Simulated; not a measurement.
# As on the C site in C: how the atoms around it move

As on the C site in C, a crystal with space group Fd3̄m: charge state +1, in a supercell of 128 atoms. The atoms were relaxed with PBEsol.

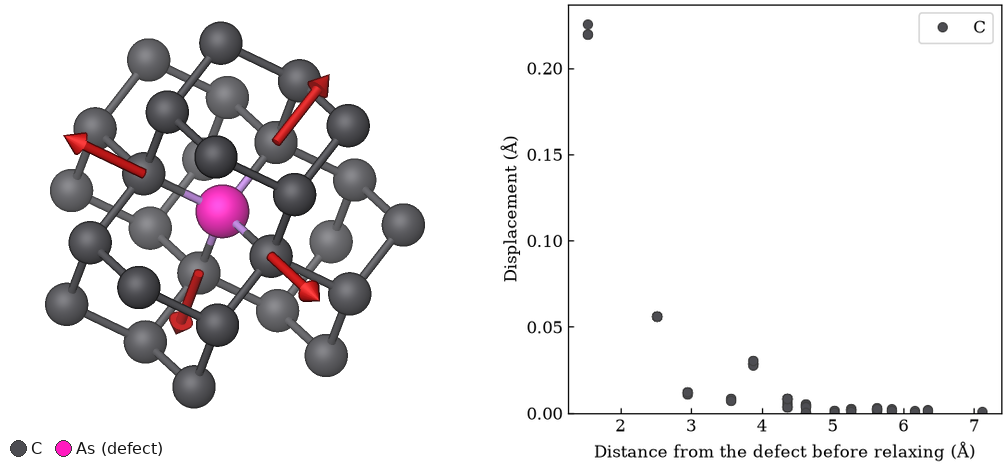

Left: the surroundings of the defect before relaxing, with arrows 7 times as long as the displacements. Right: how far each other atom moves.

The nearest neighbours of the As atom are four C. Their distance from it grows from 1.54 to 1.76 Å on average. The largest displacement of another atom is 0.23 Å; beyond 5.0 Å, half the shortest distance between a defect and its periodic image, no atom moves by more than 0.01 Å.

Measured cost: 1.7 min on 4 threads of Arm Neoverse V1, shared host (relaxation of atoms, PBEsol, AsC127, 128 atoms, charge +1, k-mesh 1×1×1, cutoff 420 eV).
